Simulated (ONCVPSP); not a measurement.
# Pseudopotential generation for V

System: vanadium (V, Z = 23), core [Ar], reference valence 3d3 4s2, valence charge 5.
Method: ONCV potential, PBE, scalar-relativistic, made with ONCVPSP 4.0.1.

**Input file**
```
# ATOM AND REFERENCE CONFIGURATION
# atsym  z   nc   nv     iexc    psfile
  V 23.00    5    2        4      upf
#
#   n    l    f
    1    0    2.00
    2    0    2.00
    2    1    6.00
    3    0    2.00
    3    1    6.00
    3    2    3.00
    4    0    2.00
#
# PSEUDOPOTENTIAL AND OPTIMIZATION
# lmax
    2
#
#   l,   rc,      ep,       ncon, nbas, qcut
    0    2.60    0.00    4    7    2.40
    1    2.55    0.10    4    8    3.10
    2    2.40    0.00    5    9    5.60
#
# LOCAL POTENTIAL
# lloc, lpopt,  rc(5),   dvloc0
    4    5    1.55    6.00
#
# VANDERBILT-KLEINMAN-BYLANDER PROJECTORs
# l, nproj, debl
    0    2    3.30
    1    2    0.70
    2    2    3.60
#
# MODEL CORE CHARGE
# icmod, fcfact, rcfact
    4    0.50    0.00
#
# LOG DERIVATIVE ANALYSIS
# epsh1, epsh2, depsh
   -2.00    5.00    0.02
#
# OUTPUT GRID
# rlmax, drl
    6.00    0.01
#
# TEST CONFIGURATIONS
# ncnf
    4
# nvcnf
#   n    l    f
    2
    3    2    3.00
    4    0    1.00
#
    2
    3    2    3.00
    4    0    0.00
#
    2
    3    2    2.00
    4    0    0.00
#
    2
    3    2    4.00
    4    0    1.00
#
```

Hardware: 1 CPU thread, shared host.

Run as:
```bash
oncvpsp.x < V.dat > V.out
```

**Output (extracts)**
```
ONCVPSP  (Optimized Norm-Conservinng Vanderbilt PSeudopotential)
scalar-relativistic version 4.0.1

#   n    l    f        energy (Ha)
    1    0    2.00    -1.9714807E+02
    2    0    2.00    -2.2146619E+01
    2    1    6.00    -1.8490726E+01
    3    0    2.00    -2.5811052E+00
    3    1    6.00    -1.6184864E+00
    3    2    3.00    -1.8979533E-01
    4    0    2.00    -1.7280409E-01

Reference configufation results
  iterations    26
  all-electron total energy (Ha)   -9.49005210D+02

Begin loop to  construct optimized pseudo wave functions
and semi-local pseudopoentials for all angular momenta

   Wellstate for l =  0  n =  7
     eigenvalue =   3.1272
     asymptotic potential =   3.6272
     half-point radius =  4.6897

Calculating optimized projector #   1

 for l=   0

    Fraction of norm inside rc  0.304078
    Optimizing pswf for qcut=   2.39 a_B^-1,  ecut=   2.86 Ha
    Residual kinetic energy error=  1.25D-03 Ha

    Energy error per electron        Cutoff
         Ha          eV             Ha
         0.01000     0.27211        1.66
         0.00100     0.02721        3.01
         0.00010     0.00272       12.75
         0.00001     0.00027       16.89

Calculating optimized projector #   2

 for l=   0

    Fraction of norm inside rc  0.154373
    Optimizing pswf for qcut=   2.39 a_B^-1,  ecut=   2.86 Ha
    Residual kinetic energy error=  3.28D-01 Ha

    Energy error per electron        Cutoff
         Ha          eV             Ha
         0.01000     0.27211       15.32
         0.00100     0.02721       22.83
         0.00010     0.00272       26.32
         0.00001     0.00027       32.79

WARNING wellstate: moderately localized bound state found for n= 4 l=  1
WARNING scattering state with energy  0.05000000
WARNING will be used for the first projector

   Wellstate for l =  1  n =  4
     eigenvalue =   0.0500
     asymptotic potential =   0.5500
     half-point radius =  4.7747

   Wellstate for l =  1  n =  5
     eigenvalue =   0.7500
     asymptotic potential =   1.2500
     half-point radius =  5.0128

Calculating optimized projector #   1

 for l=   1

    Fraction of norm inside rc  0.261161
    Optimizing pswf for qcut=   3.11 a_B^-1,  ecut=   4.83 Ha
    Residual kinetic energy error=  4.94D-05 Ha

    Energy error per electron        Cutoff
         Ha          eV             Ha
         0.01000     0.27211        0.95
         0.00100     0.02721        2.54
         0.00010     0.00272        3.97
         0.00001     0.00027       27.98

Calculating optimized projector #   2

 for l=   1

    Fraction of norm inside rc  0.268150
    Optimizing pswf for qcut=   3.11 a_B^-1,  ecut=   4.83 Ha
    Residual kinetic energy error=  6.33D-03 Ha

    Energy error per electron        Cutoff
         Ha          eV             Ha
         0.01000     0.27211        2.98
         0.00100     0.02721       28.16
         0.00010     0.00272       41.15
         0.00001     0.00027       51.27

   Wellstate for l =  2  n =  6
     eigenvalue =   3.4102
     asymptotic potential =   3.9102
     half-point radius =  3.8810

Calculating optimized projector #   1

 for l=   2

    Fraction of norm inside rc  0.877157
    Optimizing pswf for qcut=   5.61 a_B^-1,  ecut=  15.72 Ha
    Residual kinetic energy error=  8.88D-04 Ha

    Energy error per electron        Cutoff
         Ha          eV             Ha
         0.01000     0.27211       12.96
         0.00100     0.02721       16.21
         0.00010     0.00272       45.73
         0.00001     0.00027       53.11

Calculating optimized projector #   2

 for l=   2

    Fraction of norm inside rc  0.206886
    Optimizing pswf for qcut=   5.61 a_B^-1,  ecut=  15.72 Ha
    Residual kinetic energy error=  3.92D-02 Ha

    Energy error per electron        Cutoff
         Ha          eV             Ha
         0.01000     0.27211       26.69
         0.00100     0.02721       60.95
         0.00010     0.00272       68.07
         0.00001     0.00027       78.44

Construct Vanderbilt / Kleinmman-Bylander projectors

B matrix Hermiticity error, ll=   0
   1   2    7.5169E-05

  Orthonormal projector coefficients  4.6229E+00  9.6472E-01

B matrix Hermiticity error, ll=   1
   1   2    2.4663E-05

  Orthonormal projector coefficients  8.0725E+00  7.5073E-01

B matrix Hermiticity error, ll=   2
   1   2    1.3179E-04

  Orthonormal projector coefficients -6.8676E+00 -2.4292E+00

Model core correction analysis
  based on d2Exc/dn_idn_j

d2excae - all-electron derivatives

   -2.354858D-02   -8.788822D-03
   -8.786325D-03   -2.997339D-02

d2excps - pseudofunction derivatives with no core correction

   -5.609996D-02   -1.092631D-02
   -1.092397D-02   -3.104244D-02

rms 2nd derivative error    1.635446E-02

rmatch, rhocmatch    1.6453    0.6571

Coarse scan for minimum error
  matrix elements: rms 2nd-derivative errors (mHa)
  column index : amplitude prefactor to rhocmatch
  row index : scale prefactor to rmatch

         1.500  2.000  2.500  3.000  3.500  4.000  4.500  5.000  5.500  6.000

  1.0   14.711 14.238 13.749 13.265 12.801 12.366 11.962 11.589 11.243 10.922
  1.1   14.137 13.512 12.890 12.288 11.718 11.186 10.691 10.232  9.805  9.407
  1.2   13.552 12.783 12.038 11.331 10.669 10.054  9.486  8.959  8.471  8.016
  1.3   12.987 12.091 11.242 10.449  9.715  9.039  8.417  7.844  7.315  6.825
  1.4   12.465 11.465 10.535  9.679  8.895  8.180  7.528  6.932  6.387  5.888
  1.5   12.002 10.923  9.938  9.044  8.237  7.511  6.859  6.273  5.749  5.282
  1.6   11.608 10.480  9.470  8.571  7.776  7.077  6.468  5.941  5.491  5.114
  1.7   11.293 10.150  9.153  8.289  7.550  6.927  6.412  5.996  5.672  5.431
  1.8   11.070  9.952  9.009  8.225  7.587  7.083  6.700  6.424  6.242  6.139
  1.9   10.948  9.897  9.048  8.379  7.872  7.505  7.259  7.113  7.050  7.052

Nelder-Mead iteration
 converged in  76 steps
amplitude prefactor, scale prefactor
  307.1348    0.7558

Optimized Teter model core charge

d2excps - pseudofunction derivatives with core correction

   -2.364780D-02   -8.596260D-03
   -8.592370D-03   -3.003072D-02

rms 2nd derivative error    1.481796E-04

Pseudoatom total energy   -5.873754

Diagnostic tests using Vanderbilt-Kleinman-Bylander pseudopotentials
  1 or more projectors used as specified by nproj input data

   l    rcore       rmatch      e in        delta e   norm test  slope test

   0   2.6079213   2.6871034  -0.1728041  -0.0000003   1.0000075   0.9999853
   0   2.6079213   2.6871034   3.1271959   0.0000467   1.0001538   1.0001538

   1   2.5615364   2.6393102   0.0500000   0.0000012   1.0000500   1.0000500
   1   2.5615364   2.6393102   0.7500000   0.0000026   1.0000794   1.0000794

   2   2.4127967   2.4860544  -0.1897953  -0.0000003   1.0000303   1.0000346
   2   2.4127967   2.4860544   3.4102047   0.0000189   1.0000197   1.0000197

 Testing for bound ghosts
   n   l    E NL Schr. Eq   E Basis Diag.   E Cutoff

   1   0       -0.172804       -0.169250     27.40

   2   1       -0.053073       -0.032466     45.73

   3   2       -0.189796       -0.189532     76.22

 Testing for highly-localized positive-energy ghosts
       l    <radius>/rc     E Basis Diag.   E Cutoff

       0        0.626675        4.221148     27.40  WARNING - GHOST(+)

       1        0.963233        9.342069     45.73  WARNING - GHOST(+)

Test configuration 0

   n   l     f        eae           eps        diff
   1   0  2.0000 -197.14807409
   2   0  2.0000  -22.14661950
   2   1  6.0000  -18.49072643
   3   0  2.0000   -2.58110520
   3   1  6.0000   -1.61848644
   3   2  3.0000   -0.18979533   -0.18979562   -2.88D-07
   4   0  2.0000   -0.17280409   -0.17280438   -2.98D-07

    Total energies and differences
      AE_ref= -9.49005210D+02  AE_tst= -9.49005210D+02  dif=  0.00D+00
      PS_ref= -5.87375366D+00  PS_tst= -5.87375366D+00  dif= -1.32D-13
      PSP excitation error=  1.32D-13

Test configuration 1

   n   l     f        eae           eps        diff
   1   0  2.0000 -197.43076835
   2   0  2.0000  -22.42319692
   2   1  6.0000  -18.76782757
   3   0  2.0000   -2.86038284
   3   1  6.0000   -1.89813177
   3   2  3.0000   -0.46424935   -0.46482735   -5.78D-04
   4   0  1.0000   -0.40059060   -0.39990343    6.87D-04

    Total energies and differences
      AE_ref= -9.49005210D+02  AE_tst= -9.48720952D+02  dif=  2.84D-01
      PS_ref= -5.87375366D+00  PS_tst= -5.58964169D+00  dif=  2.84D-01
      PSP excitation error=  1.45D-04

Test configuration 2

   n   l     f        eae           eps        diff
   1   0  2.0000 -197.76674271
   2   0  2.0000  -22.75059963
   2   1  6.0000  -19.09595418
   3   0  2.0000   -3.18898994
   3   1  6.0000   -2.22640120
   3   2  3.0000   -0.78337509   -0.78381690   -4.42D-04

    Total energies and differences
      AE_ref= -9.49005210D+02  AE_tst= -9.48195594D+02  dif=  8.10D-01
      PS_ref= -5.87375366D+00  PS_tst= -5.06746621D+00  dif=  8.06D-01
      PSP excitation error=  3.33D-03

Test configuration 3

   n   l     f        eae           eps        diff
   1   0  2.0000 -198.41992404
   2   0  2.0000  -23.43183050
   2   1  6.0000  -19.77479297
   3   0  2.0000   -3.81433292
   3   1  6.0000   -2.84044788
   3   2  2.0000   -1.35808365   -1.35415171    3.93D-03

    Total energies and differences
      AE_ref= -9.49005210D+02  AE_tst= -9.47133633D+02  dif=  1.87D+00
      PS_ref= -5.87375366D+00  PS_tst= -4.00580343D+00  dif=  1.87D+00
      PSP excitation error=  3.63D-03

Test configuration 4

   n   l     f        eae           eps        diff
   1   0  2.0000 -197.01757184
   2   0  2.0000  -21.99464853
   2   1  6.0000  -18.34075845
   3   0  2.0000   -2.44661560
   3   1  6.0000   -1.48955382
   3   2  4.0000   -0.08925490   -0.08828816    9.67D-04
   4   0  1.0000   -0.14238486   -0.14194206    4.43D-04

    Total energies and differences
      AE_ref= -9.49005210D+02  AE_tst= -9.48983690D+02  dif=  2.15D-02
      PS_ref= -5.87375366D+00  PS_tst= -5.85206167D+00  dif=  2.17D-02
      PSP excitation error= -1.72D-04
```

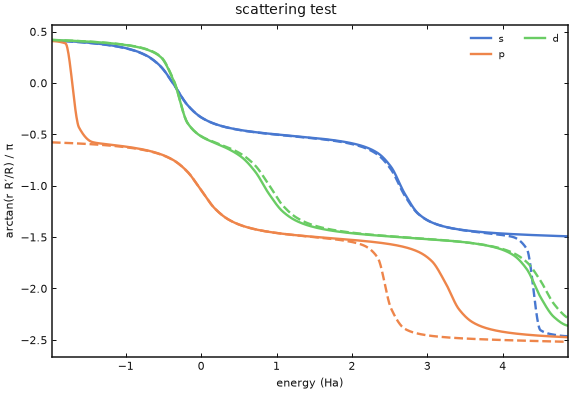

*Unwrapped phase arctan(r R′/R) in units of π against energy, all-electron (solid) and pseudo (dashed); the pseudo phase is matched to the all-electron one at the reference energy. Here R(r) is the radial function. A near-vertical step is a level narrower than the spacing of the points behind the curves. Not drawn: f: not judged.*

- Range over which the phases agree within 0.05 rad: s: up to about 2.3 Ha; p: between about -1.4 and 1.9 Ha; d: up to about 0.4 Ha.
- Ghost states: Going away from the reference energies, the phases part by more than π/2 in: s at about 4.4 Ha (above its reference energy, pseudo phase lower, at the flagged ghost); p at about 2.5 Ha (above its reference energy, pseudo phase lower); p at about -1.7 Ha (below its reference energy, pseudo phase lower, at the 3p core level, which only the all-electron atom has). Such a step is either a state that only one of the two atoms has or an ordinary level shifted in energy. The separate test gives: no bound ghost flagged; GHOST(+) flagged for s at 114.9 eV, p at 254.2 eV.

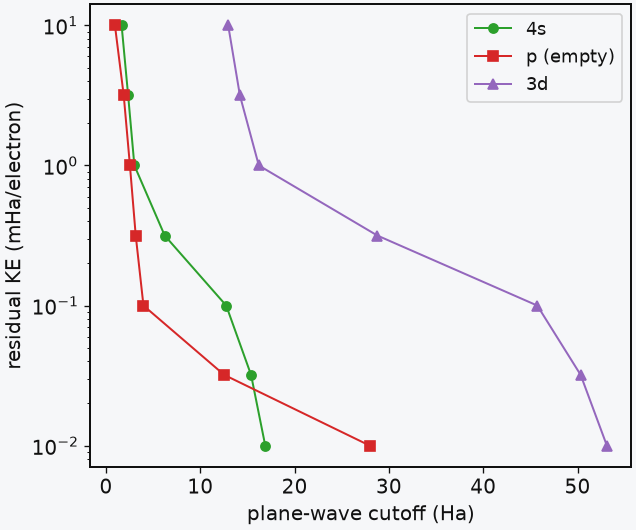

*Residual kinetic energy of the pseudo-waves (the first of each channel, and further valence shells) beyond the plane-wave cutoff, as the generator prints it.*

- Cutoffs for 1 mHa per electron: 3d: 16 Ha; 4s: 3.0 Ha; p (empty): 2.5 Ha.
- Cutoffs for the occupied states: 16 Ha for 1 mHa and 46 Ha for 0.1 mHa per electron. The first is set by 3d.
- Hardest wave at 1 mHa per electron: 3d, with rc = 2.40 bohr and qcut = 5.6 1/bohr. The optimisation minimises, but can't always remove, the kinetic energy above qcut²/2 = 15.7 Ha, and a larger rc would as a rule soften the wave at some cost in transferability.

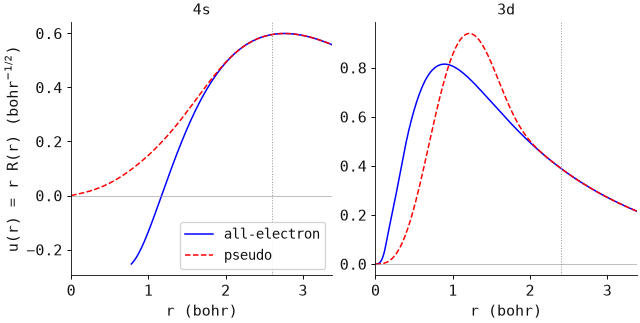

*Partial waves u(r) = r R(r), all-electron (solid) and pseudo (dashed). Dotted lines mark the matching radii. The innermost oscillations of some all-electron curves aren't drawn.*

Pseudo-waves: 4s has no node; 3d has no node.

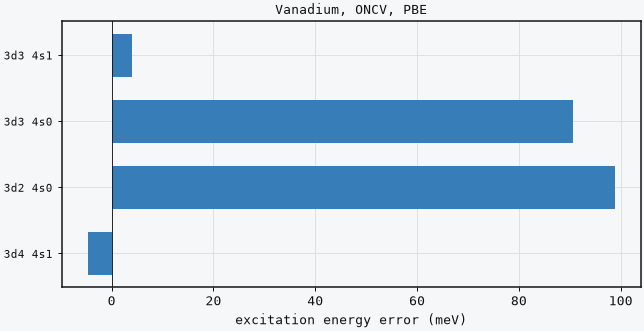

*Errors, all-electron minus pseudo, of the energies of valence configurations relative to the unpolarised reference 3d3 4s2.*

- Worst configuration: 3d2 4s0 (charge +3): the error is +99 meV on an all-electron energy of +50.93 eV relative to the reference, or 0.19 %.
- Errors in meV: 3d3 4s1: +3.9; 3d3 4s0: +91; 3d2 4s0: +99; 3d4 4s1: -4.7.

**Key numbers**

- outcome: generated
- cutoffs needed: 16 Ha and 46 Ha (the cutoffs at which the residual kinetic energy of the hardest occupied pseudo-wave falls to 1 and 0.1 mHa per electron)
- ghost test: no bound ghost flagged; GHOST(+) flagged for s at 114.9 eV, p at 254.2 eV
- largest excitation error: +99 meV (all-electron minus pseudo) for 3d2 4s0, out of 4 test configurations
- rms error of d²Exc/dni dnj: 16.35 mHa without and 0.15 mHa with the model core
- range over which the phases arctan(r R′/R) at the test radius agree within 0.05 rad (a looser test near the poles than one of phase shifts): s: up to about 2.3 Ha; p: between about -1.4 and 1.9 Ha; d: up to about 0.4 Ha; f: not judged, local potential alone
- wall time: 5.3 s

**Notes**

Warnings of the program, in the generation or the tests: wellstate: moderately localized bound state found for n= 4 l= 1.
